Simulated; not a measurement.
Single-point calculation, with input and output: PbSe

System: PbSe (Fm-3m, 2 atoms in the cell).
Method: DFT, r2SCAN, plane waves, PAW, no spin polarisation.

The structure was built on a prototype by a generator. The geometry comes from this level: r2SCAN. It belongs to a series of runs on one base structure; here: basis.ecutwfc = 200. Figures and captions count atoms from 1; the log counts them from 0 in places.

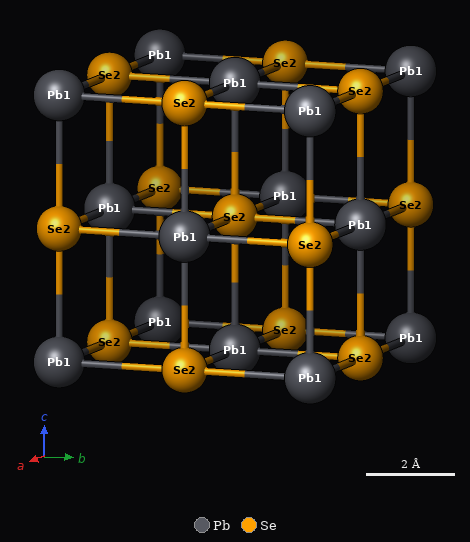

The structure as given in the input (ball-and-stick view of the cell 4 times as large as that of the calculation, set on its symmetry axes, seen slightly off an axis; atoms are numbered from 1 in the order of the input). An atom can appear more than once, as a periodic image.

Input
```yaml
crystal:
  lattice:
    - [0.0, 3.0887022202, 3.0887022202]
    - [3.0887022202, 0.0, 3.0887022202]
    - [3.0887022202, 3.0887022202, 0.0]
  atoms:
    - { symbol: Pb, position: [0.0, 0.0, 0.0] }
    - { symbol: Se, position: [0.5, 0.5, 0.5] }
kpoints:
  mp_grid: { grid: [6, 6, 6] }
hamiltonian:
  xc: r2scan
scf:
  occupations: { method: fixed }
  n_extra_bands: 4
output:
  forces: true
  stress: true
  eigenvalues: true
basis:
  ecutwfc: 200
```

Hardware: 4 threads of Arm Neoverse V1, 112 GiB of memory available, shared host.

Launched with:
```bash
dft run input.yaml --threads 4 --pin off --max-ram 3686MiB --backend cpu --events-out ev --progress --plain --runs-dir out
```

Log
```
Warning: basis.ecutwfc = 200 eV is below the records' recommended 500 eV, and the density's cutoff is lower with it unless basis.ecutrho_ratio is high enough to keep the records' density cutoff: compare with a run at a higher cutoff
scf.n_extra_bands = 4 over 15 filled bands (N_el = 30.0): the run solves 19 bands
Engine: dft, aarch64-unknown-linux-gnu
Pseudopotentials: kind: paw
Pseudopotential: Pb, paw, valence charge 14, recommended cutoff 500 eV (meta_gga), Pb.paw
Pseudopotential: Se, paw, valence charge 16, recommended cutoff 500 eV (meta_gga), Se.paw
Functional definition: r2SCAN
  parameter k0 = 0.174
  parameter k1 = 0.065
  parameter a1 = 4.9479
  exchange = r2scan_x(k0 = k0, k1 = k1, a1 = a1)
  correlation = r2scan_c
Crystal: 2 atoms, lattice volume = 58.933 Å³
Basis set: ecut = 200 eV, 339 PW (Γ), exchange–correlation on 96×96×96 points (64 copies of the dense FFT grid, shifted against one another)
Bands: 19, of which v1, the nominal top of the filled ones, is band 15 counted from 1 (14 counted from 0)
Symmetry: 48 space group operations
Space group: Fm-3m (ITA 225), of the structure as read, at distance tolerance 3.9e-5 Å
k-points: 16 of 216
Non-local potential: Pb, projectors of the file, l = 0: 2, l = 1: 2, l = 2: 2, l = 3: 2
Non-local potential: Se, projectors of the file, l = 0: 2, l = 1: 2, l = 2: 3, l = 3: 1
PAW form: soft (Blöchl's): semilocal exchange-correlation on the pseudo side does not see the compensation charge
PAW frozen core: Pb, regenerated for the run's functional (the file was generated under x = pbe(κ = 0.804, μ = 0.2195149727645171), c = pbe(β = 0.06672455060314922))
PAW frozen core: Se, regenerated for the run's functional (the file was generated under x = pbe(κ = 0.804, μ = 0.2195149727645171), c = pbe(β = 0.06672455060314922))
PAW one-centre angular grid: Pb, 590 points (default); XC on 160 Gauss nodes
PAW one-centre angular grid: Se, 590 points (default); XC on 160 Gauss nodes
Initial density: superposition of atomic densities (neutral atoms: chi_scale 0, normalization atom), corrected by the library's trained network
Initial wavefunctions: pseudopotential atomic-orbital guess
Functional: x = r2scan, c = r2scan; τ floored in thin density (d = 2e-4 eV/Å³)
SCF iter   1: F=—  HF=-17392.246132 eV  |F-HF|=—  |Δ(HF+E_count)|=         —  Δρ=4.82e-2  dr2=7.35e-1  dr2_τ=1.04e-1  ethr=1.77e-3  ⟨swp⟩=4.0  Hψ=1092  notcnv=0  defer=21
preconditioner: auto → none  [insulator: Δε(μ)=0.818 eV  Ē_g=16.023 eV  n_scr=14 (ndim 8)  ℏωp=21.6 eV  f_vac=0.044  ε∞_Penn≈2.8]
SCF iter   2: F=—  HF=-17391.543912 eV  |F-HF|=—  |Δ(HF+E_count)|=   7.02e-1  Δρ=1.62e-2  dr2=5.82e-2  dr2_τ=8.62e-3  ethr=1.77e-3  ⟨swp⟩=2.1  Hψ=722  notcnv=0  defer=17
SCF iter   3: F=—  HF=-17391.495039 eV  |F-HF|=—  |Δ(HF+E_count)|=   4.89e-2  Δρ=4.13e-3  dr2=4.85e-3  dr2_τ=4.95e-4  ethr=1.94e-4  ⟨swp⟩=2.0  Hψ=582  notcnv=0  defer=26
SCF iter   4: F=—  HF=-17391.497457 eV  |F-HF|=—  |Δ(HF+E_count)|=   2.42e-3  Δρ=1.07e-3  dr2=8.21e-4  dr2_τ=6.16e-5  ethr=1.62e-5  ⟨swp⟩=2.6  Hψ=435  notcnv=0  defer=27
SCF iter   5: F=—  HF=-17391.497344 eV  |F-HF|=—  |Δ(HF+E_count)|=   1.13e-4  Δρ=3.68e-4  dr2=6.06e-5  dr2_τ=4.45e-6  ethr=2.74e-6  ⟨swp⟩=2.0  Hψ=419  notcnv=0  defer=26
SCF iter   6: F=—  HF=-17391.497366 eV  |F-HF|=—  |Δ(HF+E_count)|=   2.22e-5  Δρ=9.78e-5  dr2=3.07e-6  dr2_τ=3.06e-7  ethr=2.02e-7  ⟨swp⟩=3.0  Hψ=506  notcnv=0
SCF iter   7: F=-17391.497370 eV  HF=-17391.497370 eV  |F-HF|=1.19e-8  |Δ(HF+E_count)|=   3.91e-6  Δρ=1.24e-5  dr2=7.41e-8  dr2_τ=3.92e-9  ethr=3.33e-10  ⟨swp⟩=5.2  Hψ=1543  notcnv=0
SCF 1 converged in 7 iterations: F = -17391.497370 eV  dr2 = 7.41e-8
  greatest PAW one-centre occupation: 1.037 electrons in one spin orbital (limit 2), on the Pb atom at site 0 (counted from 0), in its partial waves of l = 2
SCF converged after 7 iterations
Free energy (F): -17391.497370 eV
Harris-Foulkes:  -17391.497370 eV  (|F-HF|=1.19e-8)
Internal energy: -17391.497370 eV  (E = F + TS)
E sigma→0 (E₀):  -17391.497370 eV
Fermi energy:    8.280399 eV
--- Per-component energies (eV) ---
  E_band       = -496.964723
  E_kinetic    = 432.306974
  E_local      = -3569.954858  (includes V_loc(G=0)·N_el)
  E_nonlocal   = -236.164417
  E_hartree    = 1655.844241
  E_xc         = -313.960028
  E_vxc        = -260.846846  (∫ρ·V_xc dr)
  E_paw        = -12374.401742  (= ΣΔE_a)
  E_vpaw       = -190.430665  (= ΣTr[D̂ρ^β])
  E_aug_tail   = -0.013950  (compensation charges beyond the density's cutoff)
  E_vtau       = 16.456608  (kinetic-family band-sum trace: ∫τ·v_τ [+ j·A + Jᵃ·Aᵃ] dr)
  E_ewald      = -2984.354322
  E_core_change = -0.799268  (= ΣΔE_core)
  E_smearing   = -0.000000  (= −TS)
  E_closure    = -0.000000  (closes the sum)
  Σ components = -17391.497370   (vs F -17391.497370, Δ=0.00e0)
--- Forces (eV/Å), atoms counted from 1 ---
  atom   1  Pb    -0.00000000     0.00000000    -0.00000000
  atom   2  Se     0.00000000    -0.00000000    -0.00000000
  max |Σ_I F_I| component: 2.20e-29 eV/Å
--- Stress (GPa, compression-positive) ---
        1.554918      -0.000000      -0.000000
       -0.000000       1.554918      -0.000000
        0.000000       0.000000       1.554918
  P = ⅓ Tr σ = 1.5549 GPa (15.549 kbar)
--- Band table (eV; the first three rows and the last of 16) ---
  k-point 0: bands = ["-42.4286", "-42.4286", "-42.4286", "-42.3673", "-42.3673", "-9.6503", "-9.6503", "-9.6503", "-9.4698", "-9.4698", "-5.5332", "1.7485", "6.5970", "6.5970", "6.5970", "13.8493", "13.8493", "13.8493", "15.7388"]
  k-point 1: bands = ["-42.5622", "-42.5622", "-42.4785", "-42.4776", "-42.4776", "-9.8845", "-9.8845", "-9.7365", "-9.7340", "-9.7340", "-5.3296", "1.1075", "6.6600", "6.6600", "7.0153", "12.0230", "12.7095", "12.7095", "15.3548"]
  k-point 2: bands = ["-42.5909", "-42.5664", "-42.5664", "-42.5050", "-42.5050", "-9.9274", "-9.8854", "-9.8854", "-9.7727", "-9.7727", "-4.8222", "-0.0676", "6.8312", "6.8312", "7.7436", "10.1346", "11.3111", "11.3111", "16.0496"]
  k-point 15: bands = ["-42.6122", "-42.6085", "-42.6007", "-42.5634", "-42.5565", "-9.9643", "-9.9599", "-9.9570", "-9.9356", "-9.8680", "-4.1406", "0.1715", "3.9476", "4.7675", "6.8107", "11.8429", "13.2924", "14.3006", "15.5816"]
```

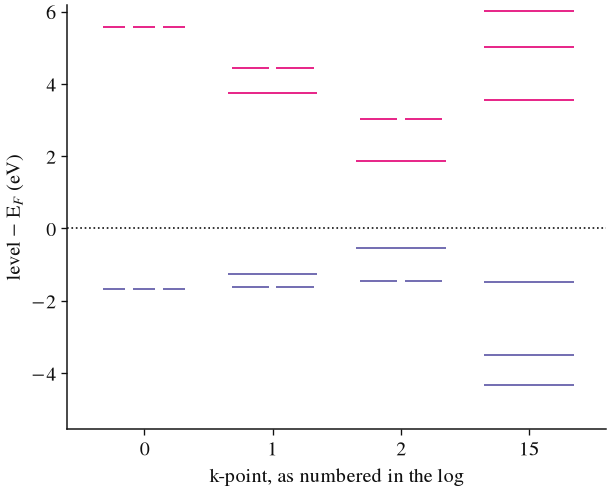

Kohn–Sham levels near the Fermi level (dotted) at the few k-points that the log prints; levels within 0.02 eV of each other stand side by side. Among these points the highest filled and lowest empty levels are 2.39 eV apart; the gap on the full mesh, 0.91 eV, has an edge at a point that isn't printed.

Summary

- outcome: converged
- space group (tolerance 0.01 Å): Fm-3m (225)
- electrons treated: 30
- free energy: −17391.4974 eV
- Fermi energy: 8.280 eV
- gap on the k-point mesh: 0.91 eV
- pressure: 1.55 GPa
- largest force (length of the vector): under 0.001 eV/Å
- wall time: 0.77 s (CPU time 2 s)
- peak memory: 0.35 GiB

Settings chosen away from the usual ones: basis.ecutwfc = 200. Warnings of the run: the cutoff is below the recommended one. Spin–orbit coupling is left out, which matters for Pb.
